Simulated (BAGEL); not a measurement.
# HF/3-21G (density fitting with qzvpp-jkfit) run of B2NH4Cl (SMILES BNBCl)

What is the vertical ionisation energy of B2NH4Cl at HF/3-21G (density fitting with qzvpp-jkfit)? 

The results are computed with BAGEL 1.2.2.

1 further run of the same task is left out (set aside as unsound or not needed).

**1. The molecule**

B2NH4Cl has 8 atoms, charge 0, and is taken as a singlet. SMILES: `BNBCl`. The coordinates come from a GFN2-xTB relaxation. This is one conformer, not always the lowest.

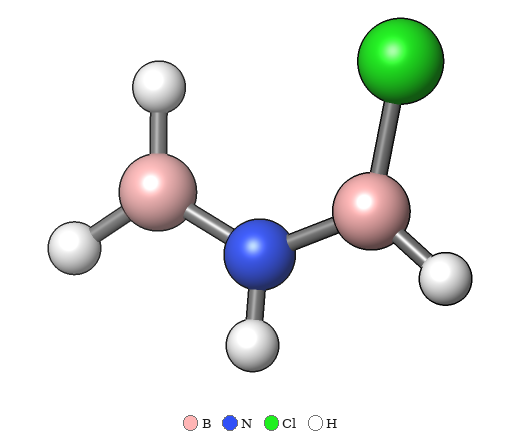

The structure, seen from a chosen angle (boron pink, nitrogen blue, chlorine green, hydrogen white).

**2. A single-point energy at HF/3-21G (density fitting with qzvpp-jkfit)**

The input, input.json:

```json
{ "bagel" : [

{
  "title" : "molecule",
  "basis" : "3-21g",
  "df_basis" : "qzvpp-jkfit",
  "angstrom" : true,
  "geometry" : [
    { "atom" : "B", "xyz" : [       0.119760,       1.186110,      -0.529060 ] },
    { "atom" : "N", "xyz" : [      -0.027290,       0.190150,       0.463460 ] },
    { "atom" : "B", "xyz" : [      -0.107510,      -1.219800,       0.350540 ] },
    { "atom" : "Cl", "xyz" : [      -0.030010,      -1.983590,      -1.167180 ] },
    { "atom" : "H", "xyz" : [       0.193210,       0.874390,      -1.651160 ] },
    { "atom" : "H", "xyz" : [       0.164800,       2.305620,      -0.191760 ] },
    { "atom" : "H", "xyz" : [      -0.084540,       0.530670,       1.413790 ] },
    { "atom" : "H", "xyz" : [      -0.228410,      -1.883540,       1.311370 ] }
  ]
},

{ "title" : "hf" },

{ "title" : "print", "file" : "orbitals.molden", "orbitals" : true }

]}
```

Command:

```sh
$ BAGEL_NUM_THREADS=1 BAGEL input.json > input.out
```

What it wrote:

```text
* using 1 threads per process

  ===============================================================
  ===============================================================

  *** Geometry ***

  { "atom" : "B", "xyz" : [      0.226314,      2.241423,     -0.999779 ] },
  { "atom" : "N", "xyz" : [     -0.051571,      0.359331,      0.875812 ] },
  { "atom" : "B", "xyz" : [     -0.203164,     -2.305088,      0.662425 ] },
  { "atom" : "Cl", "xyz" : [     -0.056711,     -3.748442,     -2.205651 ] },
  { "atom" : "H", "xyz" : [      0.365114,      1.652358,     -3.120240 ] },
  { "atom" : "H", "xyz" : [      0.311427,      4.356990,     -0.362374 ] },
  { "atom" : "H", "xyz" : [     -0.159757,      1.002821,      2.671676 ] },
  { "atom" : "H", "xyz" : [     -0.431632,     -3.559375,      2.478130 ] },

  Number of auxiliary basis functions:      427

  Since a DF basis is specified, we compute 2- and 3-index integrals:
    o Being stored without compression. Storage requirement is 0.008 GB

  Number of basis functions:       48
  Number of electrons      :       38

    * METHOD: MOLECULE                             0.10

  *** RHF ***

  === Nuclear Repulsion ===
   127.5774278340

      * DIIS with orbital gradients will be used.

  === RHF iteration (3-21g) ===
      0       -562.86455149          0.02157683           0.02
      1       -562.93965481          0.01056359           0.02
      2       -562.95567252          0.00181578           0.02
      3       -562.95650233          0.00029494           0.02
      4       -562.95653509          0.00005417           0.02
      5       -562.95653685          0.00001091           0.02
      6       -562.95653693          0.00000315           0.02
      7       -562.95653694          0.00000040           0.02
      8       -562.95653694          0.00000010           0.02
      9       -562.95653694          0.00000004           0.02
     10       -562.95653694          0.00000001           0.02
     11       -562.95653694          0.00000000           0.02
    * SCF iteration converged.

    * Permanent dipole moment:
           (    0.048923,    -0.525796,    -0.986622) a.u.

    * METHOD: HF                                   0.31

    * METHOD: PRINT                                0.00

  ===============================================================
```

Wall time 0.74 s (1 thread of Intel Xeon 6975P-C (Granite Rapids), shared host); peak memory 0.078 GiB.

**3. The doublet cation, same level**

Changes to input.json since step 2:

```diff
@@ -6,3 +6,3 @@
   "df_basis" : "qzvpp-jkfit",
-  "angstrom" : true,
+  "angstrom" : "true",
   "geometry" : [
@@ -19,5 +19,13 @@
 
-{ "title" : "hf" },
+{
+  "title" : "uhf",
+  "charge" : 1,
+  "nopen" : 1
+},
 
-{ "title" : "print", "file" : "orbitals.molden", "orbitals" : true }
+{
+  "title" : "print",
+  "file" : "orbitals.molden",
+  "orbitals" : "true"
+}
```

Command:

```sh
$ BAGEL_NUM_THREADS=1 BAGEL input.json > input.out
```

What it wrote:

```text
* using 1 threads per process

  ===============================================================
  ===============================================================

  *** Geometry ***

  { "atom" : "B", "xyz" : [      0.226314,      2.241423,     -0.999779 ] },
  { "atom" : "N", "xyz" : [     -0.051571,      0.359331,      0.875812 ] },
  { "atom" : "B", "xyz" : [     -0.203164,     -2.305088,      0.662425 ] },
  { "atom" : "Cl", "xyz" : [     -0.056711,     -3.748442,     -2.205651 ] },
  { "atom" : "H", "xyz" : [      0.365114,      1.652358,     -3.120240 ] },
  { "atom" : "H", "xyz" : [      0.311427,      4.356990,     -0.362374 ] },
  { "atom" : "H", "xyz" : [     -0.159757,      1.002821,      2.671676 ] },
  { "atom" : "H", "xyz" : [     -0.431632,     -3.559375,      2.478130 ] },

  Number of auxiliary basis functions:      427

  Since a DF basis is specified, we compute 2- and 3-index integrals:
    o Being stored without compression. Storage requirement is 0.008 GB

  Number of basis functions:       48
  Number of electrons      :       38

    * METHOD: MOLECULE                             0.16

  *** Open-shell HF ***

  === Nuclear Repulsion ===
   127.5774278340

      * DIIS with orbital gradients will be used.

  === UHF iteration (3-21g) ===
      0       -562.39031852          0.04318518           0.05
      1       -562.49237904          0.02158576           0.06
      2       -562.50743068          0.01296495           0.05
      3       -562.51368072          0.00178186           0.05
      4       -562.51447446          0.00086183           0.03
      5       -562.51468173          0.00045637           0.03
      6       -562.51475680          0.00021408           0.03
      7       -562.51477127          0.00017477           0.04
      8       -562.51479265          0.00011471           0.04
      9       -562.51480698          0.00006115           0.03
     10       -562.51481142          0.00003507           0.03
     11       -562.51481305          0.00002261           0.03
     12       -562.51481372          0.00001389           0.03
     13       -562.51481404          0.00000776           0.03
     14       -562.51481412          0.00000469           0.03
     15       -562.51481414          0.00000320           0.03
     16       -562.51481415          0.00000220           0.04
     17       -562.51481415          0.00000167           0.04
     18       -562.51481415          0.00000139           0.04
     19       -562.51481415          0.00000113           0.04
     20       -562.51481415          0.00000084           0.04
     21       -562.51481415          0.00000056           0.03
     22       -562.51481415          0.00000043           0.04
     23       -562.51481415          0.00000030           0.04
     24       -562.51481415          0.00000016           0.04
     25       -562.51481415          0.00000009           0.04
     26       -562.51481415          0.00000006           0.04
     27       -562.51481415          0.00000005           0.04
     28       -562.51481415          0.00000004           0.04
     29       -562.51481415          0.00000003           0.04
     30       -562.51481415          0.00000002           0.04
     31       -562.51481415          0.00000002           0.04
     32       -562.51481415          0.00000001           0.04
     33       -562.51481415          0.00000001           0.04
    * SCF iteration converged.

    * S^2 (UHF) is 0.7729

    * Permanent dipole moment:
           (   -0.166261,    -3.538522,    -0.727706) a.u.

    * METHOD: UHF                                  1.47

    * METHOD: PRINT                                0.00

  ===============================================================
```

Run time: 2 s. Hardware: 1 thread of Intel Xeon 6975P-C (Granite Rapids), shared host; peak memory 0.078 GiB.

**4. What came out**

Level: HF/3-21G (density fitting with qzvpp-jkfit).

| quantity | value |
| --- | --- |
| singlet B2NH4Cl: total energy | -562.95654 Eh |
| singlet B2NH4Cl: dipole moment | 2.84 D |
| singlet B2NH4Cl: HOMO energy | -12.11 eV |
| singlet B2NH4Cl: LUMO energy | 2.42 eV |
| singlet B2NH4Cl: HOMO–LUMO gap | 14.53 eV |
| doublet cation: total energy | -562.51481 Eh |
| doublet cation: ⟨S²⟩ | 0.773 |
| vertical ionisation energy (to the doublet cation) | 12.020 eV |

**Reading.** Removing an electron at fixed nuclei costs 12.02 eV (1160 kJ/mol). The negative HOMO energy of the first species, 12.11 eV, lies 0.09 eV above that difference.
